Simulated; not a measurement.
**Geometry relaxation of Co (part 1 of 3)**

The run: geometry relaxation of Co (P6/mmm, 3 atoms in the cell). Method and program: DFT, PBEsol, PAW with the program's default frozen-core files, scalar-relativistic, spin-polarised.

The structure was built on a prototype by a generator; it need not be a known phase. Its volume is 0.41 times that of the source entry. It belongs to a series of runs on one base structure; here: omega relaxed under pressure, PAW files.

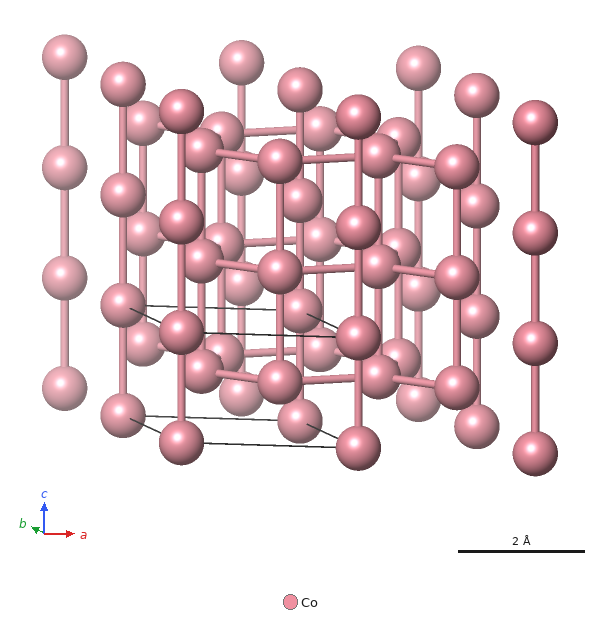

The structure as given in the input (ball-and-stick view of the cell of the calculation, repeated 2 × 2 × 3, seen slightly off an axis). An atom can appear more than once, as a periodic image.

**The input**
```yaml
crystal:
  lattice:
    - [2.8729431586, 0.0, 0.0]
    - [-1.4364715793, 2.4880417589, 0.0]
    - [0.0, 0.0, 1.7812247583]
  atoms:
    - { symbol: Co, position: [0.0, 0.0, 0.0], spin: 1.7 }
    - { symbol: Co, position: [0.3333333333, 0.6666666667, 0.5], spin: 1.7 }
    - { symbol: Co, position: [0.6666666667, 0.3333333333, 0.5], spin: 1.7 }
magnetization:
  spin_polarized: true
kpoints:
  mp_grid: { grid: [13, 13, 17] }
scf:
  occupations: { method: fermi_dirac, width: 0.1 }
hamiltonian:
  xc: pbesol
  pseudopotentials: { kind: paw }
output:
  forces: true
  stress: true
  eigenvalues: true
relax:
  f_tol: 0.005
  max_steps: 40
  cell: { p_target: 1600.0, stress_tol: 0.8 }
```

Hardware: 2 threads of Intel Xeon @ 2.90GHz (Ice Lake), 32 GiB of memory available, shared host.

Launched with:
```bash
dft run input.yaml --threads 2 --pin off --max-ram 7168MiB --backend cpu --events-out ev --progress --plain --runs-dir out
```

**The program's output**
```
Engine: dft, x86_64-unknown-linux-gnu
Pseudopotentials: kind: paw
Pseudopotential: Co, paw, valence charge 17, recommended cutoff 420 eV (normal), Co.paw
Functional definition: PBEsol
  exchange = pbesol_x
  correlation = pbesol_c
Crystal: 3 atoms, lattice volume = 12.732 Å³
Basis set: ecut = 420 eV, 245 PW (Γ), exchange–correlation on 40×40×24 points (8 copies of the dense FFT grid, shifted against one another)
Bands: 34, of which v1, the nominal top of the filled ones, is band 26 counted from 1 (25 counted from 0)
Symmetry: 24 space group operations
Space group: P6/mmm (ITA 191), of the structure as read, at distance tolerance 2.3e-5 Å
Magnetic group: BNS 191.233 (UNI 1463), of the structure as read, at distance tolerance 2.3e-5 Å
k-points: 189 of 2873
Non-local potential: Co, projectors of the file, l = 0: 3, l = 1: 2, l = 2: 3, l = 3: 1
PAW form: soft (Blöchl's): semilocal exchange-correlation on the pseudo side does not see the compensation charge
PAW frozen core: Co, regenerated for the run's functional, and the local potential with it (the file was generated under x = pbe(κ = 0.804, μ = 0.2195149727645171), c = pbe(β = 0.06672455060314922))
PAW one-centre angular grid: Co, 590 points (default); XC on 64 Gauss nodes
Initial density: superposition of atomic densities (chi_scale 0.1, normalization cell)
Starting moments: Σ|m| = 5.1 μB on 3 of 3 sites
Initial wavefunctions: pseudopotential atomic-orbital guess
Functional: x = pbesol(κ = 0.804, μ = 0.12345679012345678), c = pbesol(β = 0.046)
iter 1 solved again at ethr=1.30e-3 eV; its pass at ethr=3.10e-3 eV (dr2=6.61e-1 eV) is discarded
SCF iter   1: F=—  HF=-15157.578771 eV  |F-HF|=—  |Δ(HF+E_count)|=         —  Δρ=2.06e-1 (↑1.37e-1 ↓2.06e-1)  dr2=6.61e-1  dr2_m=2.76e0  M=2.596 μB ∫|m|=2.596 μB  β_m=0.30  ethr=1.30e-3  ⟨swp⟩=1.0  Hψ=73660  notcnv=0
Mixer restart at iter 1: flushing history
preconditioner: auto → none  [metal: Δε(μ)=0.020 eV  Ē_g=20.253 eV  σ=0.100 eV  W_gap=0.05  n_scr=6 (ndim 8)  ℏωp=54.1 eV  f_vac=0.000  D(μ)=1.99/eV (n_scr^D=32)  sad-step TF]
SCF iter   2: F=—  HF=-15189.789687 eV  |F-HF|=—  |Δ(HF+E_count)|=    3.22e1  Δρ=1.85e-1 (↑1.04e-1 ↓1.85e-1)  dr2=4.72e-1  dr2_m=2.08e0  M=2.287 μB ∫|m|=2.288 μB  β_m=0.56  ethr=1.30e-3  ⟨swp⟩=3.5  Hψ=22723  notcnv=0  defer=2
SCF iter   3: F=—  HF=-15234.361161 eV  |F-HF|=—  |Δ(HF+E_count)|=    4.46e1  Δρ=1.34e-1 (↑1.34e-1 ↓1.11e-1)  dr2=2.91e0  dr2_m=7.16e-1  M=1.219 μB ∫|m|=1.226 μB  β_m=0.62  ethr=9.25e-4  ⟨swp⟩=5.9  Hψ=36359  notcnv=0  defer=38
SCF iter   4: F=—  HF=-15235.677776 eV  |F-HF|=—  |Δ(HF+E_count)|=    1.32e0  Δρ=1.69e-1 (↑1.59e-1 ↓1.69e-1)  dr2=8.00e0  dr2_m=2.23e-1  M=0.547 μB ∫|m|=0.566 μB  β_m=0.49  ethr=9.25e-4  ⟨swp⟩=4.5  Hψ=32467  notcnv=0  defer=567
SCF iter   5: F=—  HF=-15235.583944 eV  |F-HF|=—  |Δ(HF+E_count)|=   9.38e-2  Δρ=7.34e-2 (↑4.11e-2 ↓7.34e-2)  dr2=7.50e-1  dr2_m=1.24e-1  M=0.428 μB ∫|m|=0.443 μB  β_m=0.57  ethr=9.25e-4  ⟨swp⟩=3.4  Hψ=29731  notcnv=0  defer=629
SCF iter   6: F=—  HF=-15235.626933 eV  |F-HF|=—  |Δ(HF+E_count)|=   4.30e-2  Δρ=3.79e-2 (↑3.79e-2 ↓2.46e-2)  dr2=1.91e-1  dr2_m=4.06e-2  M=0.200 μB ∫|m|=0.212 μB  β_m=0.72  ethr=9.25e-4  ⟨swp⟩=3.7  Hψ=25777  notcnv=0  defer=604
SCF iter   7: F=—  HF=-15236.014370 eV  |F-HF|=—  |Δ(HF+E_count)|=         —  Δρ=1.53e-2 (↑1.53e-2 ↓7.41e-3)  dr2=2.71e-2  dr2_m=2.46e-3  M=0.013 μB ∫|m|=0.018 μB  β_m=0.72  ethr=3.75e-4  ⟨swp⟩=3.5  Hψ=19312  notcnv=0  defer=601
Mixer restart at iter 7: flushing history
SCF iter   8: F=—  HF=-15236.023734 eV  |F-HF|=—  |Δ(HF+E_count)|=   9.36e-3  Δρ=9.82e-3 (↑5.90e-3 ↓9.82e-3)  dr2=1.27e-2  dr2_m=5.59e-4  M=0.006 μB ∫|m|=0.008 μB  β_m=0.61  ethr=5.30e-5  ⟨swp⟩=2.2  Hψ=26893  notcnv=0  defer=588
SCF iter   9: F=—  HF=-15236.019099 eV  |F-HF|=—  |Δ(HF+E_count)|=   4.63e-3  Δρ=5.44e-3 (↑5.44e-3 ↓4.19e-3)  dr2=6.46e-3  dr2_m=3.01e-4  M=0.004 μB ∫|m|=0.006 μB  β_m=0.57  ethr=2.48e-5  ⟨swp⟩=2.1  Hψ=24978  notcnv=0  defer=583
SCF iter  10: F=—  HF=-15236.020364 eV  |F-HF|=—  |Δ(HF+E_count)|=   1.26e-3  Δρ=5.76e-3 (↑5.76e-3 ↓5.25e-3)  dr2=9.20e-3  dr2_m=1.11e-4  M=0.003 μB ∫|m|=0.003 μB  β_m=0.41  ethr=1.27e-5  ⟨swp⟩=2.4  Hψ=21719  notcnv=0  defer=578
SCF iter  11: F=—  HF=-15236.019756 eV  |F-HF|=—  |Δ(HF+E_count)|=   6.07e-4  Δρ=3.57e-3 (↑3.57e-3 ↓3.33e-3)  dr2=3.61e-3  dr2_m=3.27e-5  M=0.003 μB ∫|m|=0.003 μB  β_m=0.63  ethr=1.27e-5  ⟨swp⟩=1.0  Hψ=13413  notcnv=0  defer=574
SCF iter  12: F=—  HF=-15236.019412 eV  |F-HF|=—  |Δ(HF+E_count)|=   3.44e-4  Δρ=1.12e-3 (↑1.12e-3 ↓9.64e-4)  dr2=3.12e-4  dr2_m=9.82e-6  M=0.001 μB ∫|m|=0.001 μB  β_m=0.82  ethr=7.08e-6  ⟨swp⟩=1.0  Hψ=12881  notcnv=0  defer=574
SCF iter  13: F=—  HF=-15236.019399 eV  |F-HF|=—  |Δ(HF+E_count)|=   1.36e-5  Δρ=1.79e-4 (↑1.73e-4 ↓1.79e-4)  dr2=8.54e-6  dr2_m=1.24e-7  M=0.000 μB ∫|m|=0.000 μB  β_m=0.77  ethr=6.12e-7  ⟨swp⟩=2.4  Hψ=17944  notcnv=0  defer=575
SCF iter  14: F=—  HF=-15236.019302 eV  |F-HF|=—  |Δ(HF+E_count)|=   9.66e-5  Δρ=6.12e-5 (↑6.09e-5 ↓6.12e-5)  dr2=9.92e-7  dr2_m=7.09e-9  M=0.000 μB ∫|m|=0.000 μB  β_m=0.89  ethr=1.68e-8  ⟨swp⟩=2.8  Hψ=17925  notcnv=0  defer=575
SCF iter  15: F=—  HF=-15236.019302 eV  |F-HF|=—  |Δ(HF+E_count)|=   1.14e-7  Δρ=3.35e-6 (↑3.35e-6 ↓3.20e-6)  dr2=4.32e-9  dr2_m=1.56e-10  M=0.000 μB ∫|m|=0.000 μB  β_m=0.85  ethr=1.94e-9  ⟨swp⟩=2.3  Hψ=16709  notcnv=0  defer=575
SCF iter  16: F=-15236.019302 eV  HF=-15236.019302 eV  |F-HF|=1.24e-9  |Δ(HF+E_count)|=   1.37e-8  Δρ=2.22e-6 (↑2.22e-6 ↓1.95e-6)  dr2=1.52e-9  dr2_m=3.02e-12  M=-0.000 μB ∫|m|=0.000 μB  ethr=8.48e-12  ⟨swp⟩=9.9  Hψ=75371  notcnv=0
WARN: the starting moments were not kept: the SCF closed with an absolute magnetisation of 7.9e-7 μB, where they sum to 5.1 μB in size (3 sites). That is at most 0.1 of that sum. Measured as dr2_m measures the in/out step, that magnetisation stands 1.0e-12 eV from none, at or under the dr2_threshold of 1.0e-7 eV: it is no larger than a step whose dr2_m would equal this threshold. The system may hold no moment; this SCF shows only that its start led to no more than that. To try another start: raise the starting moments (crystal.atoms[].spin, magnetization.per_species, magnetization.initial_magnetization, or on a non-collinear deck that types none of these the spinor_matrix: blocks that start its atoms; where the total moment is fixed, keep their sum and leave initial_magnetization as it is; typed ones take the place of any that the run laid by itself, positive ones on a crystal's lanthanoids without a Hubbard term where scf.initial_density.shell_occupations: [] is typed) or, if the notice of its spin-set hold's release reads "site moments contracting" or "site moments show no strong build", lengthen the hold (scf.mixing.spin_hold: { on: { confirm: 4 } }). Each may lead to a state that holds a moment. A second SCF, from the converged charge density, with the starting moments and any scf.initial_density.shell_occupations laid on it anew, would have followed, and was not run: the deck does not ask for one (magnetization.retry_lost_moments is false, the default). To let it run, set magnetization.retry_lost_moments: true and run the deck again, where that key's refused combinations let it; where memory then withholds it, that run's warning says so.
SCF 1 converged in 16 iterations: F = -15236.019302 eV  dr2 = 1.52e-9
  greatest PAW one-centre occupation: 1.019 electrons in one spin orbital (limit 2), on the Co atom at site 2 (counted from 0), in its partial waves of l = 1
relax step   1: F+E_penalty+E_count = -15236.01930210 eV  Δ(F+E_penalty+E_count) = +0.000e0 eV  max|allowed force component| = 1.419e-16 eV/Å  Δτ_max = 0.0000 Å  P = +1650.524 GPa  Ω = 12.732 Å³  (16 SCF iters, dr2 threshold 1.00e-7 eV, accepted)
Crystal: 3 atoms, lattice volume = 12.895 Å³
Initial density: handed on by an earlier stage of this run
Starting moments: Σ|m| = 5.1 μB on 3 of 3 sites; this step starts from the density that it was given
Initial wavefunctions: those handed on with the density
iter 1 solved again at ethr=4.23e-5 eV; its pass at ethr=3.10e-3 eV (dr2=2.16e-2 eV) is discarded
SCF iter   1: F=—  HF=-15237.765363 eV  |F-HF|=—  |Δ(HF+E_count)|=         —  Δρ=1.20e-2 (↑9.70e-3 ↓1.20e-2)  dr2=2.12e-2  dr2_m=2.55e-3  M=-0.007 μB ∫|m|=0.007 μB  β_m=0.30  ethr=4.23e-5  ⟨swp⟩=1.0  Hψ=59892  notcnv=0
preconditioner: auto → none  [metal: Δε(μ)=0.002 eV  Ē_g=42.576 eV  σ=0.100 eV  W_gap=0.01  n_scr=6 (ndim 8)  ℏωp=69.4 eV  f_vac=0.000  D(μ)=2.45/eV (n_scr^D=44)]
SCF iter   2: F=—  HF=-15237.766197 eV  |F-HF|=—  |Δ(HF+E_count)|=   8.34e-4  Δρ=1.23e-2 (↑1.16e-2 ↓1.23e-2)  dr2=4.59e-2  dr2_m=1.30e-3  M=-0.005 μB ∫|m|=0.006 μB  β_m=0.26  ethr=4.15e-5  ⟨swp⟩=2.2  Hψ=20775  notcnv=0
SCF iter   3: F=—  HF=-15237.764890 eV  |F-HF|=—  |Δ(HF+E_count)|=   1.31e-3  Δρ=9.60e-3 (↑8.98e-3 ↓9.60e-3)  dr2=2.50e-2  dr2_m=1.03e-3  M=-0.005 μB ∫|m|=0.005 μB  β_m=0.22  ethr=4.15e-5  ⟨swp⟩=2.6  Hψ=18610  notcnv=0
SCF iter   4: F=—  HF=-15237.764079 eV  |F-HF|=—  |Δ(HF+E_count)|=   8.11e-4  Δρ=4.79e-3 (↑4.19e-3 ↓4.79e-3)  dr2=4.95e-3  dr2_m=4.78e-4  M=-0.004 μB ∫|m|=0.004 μB  β_m=0.21  ethr=4.15e-5  ⟨swp⟩=1.1  Hψ=13554  notcnv=0
SCF iter   5: F=—  HF=-15237.764238 eV  |F-HF|=—  |Δ(HF+E_count)|=   1.59e-4  Δρ=1.93e-3 (↑1.41e-3 ↓1.93e-3)  dr2=3.43e-4  dr2_m=1.66e-4  M=-0.003 μB ∫|m|=0.003 μB  β_m=0.38  ethr=9.71e-6  ⟨swp⟩=1.0  Hψ=12773  notcnv=0
SCF iter   6: F=—  HF=-15237.764503 eV  |F-HF|=—  |Δ(HF+E_count)|=   2.65e-4  Δρ=2.53e-4 (↑2.06e-4 ↓2.53e-4)  dr2=1.17e-5  dr2_m=1.73e-6  M=-0.001 μB ∫|m|=0.001 μB  β_m=0.52  ethr=6.73e-7  ⟨swp⟩=2.2  Hψ=22201  notcnv=0
SCF iter   7: F=—  HF=-15237.764507 eV  |F-HF|=—  |Δ(HF+E_count)|=   3.39e-6  Δρ=5.48e-5 (↑4.98e-5 ↓5.48e-5)  dr2=1.79e-7  dr2_m=2.28e-7  M=-0.001 μB ∫|m|=0.001 μB  β_m=0.76  ethr=5.88e-10  ⟨swp⟩=8.7  Hψ=76688  notcnv=0
iter 8 did not close the SCF: its close was put off for a magnetic moment that had not settled (scf_convergence_deferred on its scf_iter line)
SCF iter   8: F=-15237.764507 eV  HF=-15237.764507 eV  |F-HF|=1.08e-7  |Δ(HF+E_count)|=   2.53e-8  Δρ=3.28e-5 (↑2.97e-5 ↓3.28e-5)  dr2=1.22e-7  dr2_m=7.33e-8  M=-0.000 μB ∫|m|=0.000 μB  β_m=0.88  ethr=3.50e-10  ⟨swp⟩=5.8  Hψ=44938  notcnv=0
iter 9 did not close the SCF: its close was put off for a magnetic moment that had not settled (scf_convergence_deferred on its scf_iter line)
SCF iter   9: F=-15237.764507 eV  HF=-15237.764507 eV  |F-HF|=4.93e-8  |Δ(HF+E_count)|=   1.16e-8  Δρ=1.43e-5 (↑1.43e-5 ↓1.31e-5)  dr2=4.93e-8  dr2_m=2.49e-9  M=-0.000 μB ∫|m|=0.000 μB  β_m=0.81  ethr=2.39e-10  ⟨swp⟩=4.2  Hψ=45263  notcnv=0
iter 10 did not close the SCF: its close was put off for a magnetic moment that had not settled (scf_convergence_deferred on its scf_iter line)
SCF iter  10: F=-15237.764507 eV  HF=-15237.764507 eV  |F-HF|=3.58e-9  |Δ(HF+E_count)|=   5.49e-9  Δρ=3.61e-6 (↑3.61e-6 ↓3.51e-6)  dr2=3.67e-9  dr2_m=1.55e-10  M=-0.000 μB ∫|m|=0.000 μB  β_m=0.91  ethr=9.66e-11  ⟨swp⟩=3.2  Hψ=37562  notcnv=0
SCF iter  11: F=-15237.764507 eV  HF=-15237.764507 eV  |F-HF|=5.53e-10  |Δ(HF+E_count)|=  2.13e-10  Δρ=1.56e-6 (↑1.56e-6 ↓1.29e-6)  dr2=5.47e-10  dr2_m=3.61e-12  M=-0.000 μB ∫|m|=0.000 μB  ethr=7.19e-12  ⟨swp⟩=2.6  Hψ=32112  notcnv=0
the starting moments were not kept: the SCF closed with an absolute magnetisation of 2.2e-6 μB, where they sum to 5.1 μB in size (3 sites). That is at most 0.1 of that sum. Measured as dr2_m measures the in/out step, that magnetisation stands 5.8e-12 eV from none, at or under the dr2_threshold of 3.0e-7 eV: it is no larger than a step whose dr2_m would equal this threshold.
SCF 2 converged in 11 iterations: F = -15237.764507 eV  dr2 = 5.47e-10
  greatest PAW one-centre occupation: 1.018 electrons in one spin orbital (limit 2), on the Co atom at site 2 (counted from 0), in its partial waves of l = 1
relax step   2: F+E_penalty+E_count = -15237.76450684 eV  Δ(F+E_penalty+E_count) = -1.745e0 eV  max|allowed force component| = 2.220e-16 eV/Å  Δτ_max = 0.0000 Å  P = +1582.402 GPa  Ω = 12.895 Å³  energy of the carried Pulay correction = -4.655e-3 eV  (11 SCF iters, dr2 threshold 3.00e-7 eV, accepted)
Crystal: 3 atoms, lattice volume = 12.846 Å³
iter 1 solved again at ethr=7.45e-6 eV; its pass at ethr=3.10e-3 eV (dr2=3.80e-3 eV) is discarded
```

The run behind this (3 atoms in its input) took 36 s (wall time) on 2 threads of Intel Xeon Platinum 8375C (Ice Lake). The machine was shared, so the time is rough. The program was a development build.
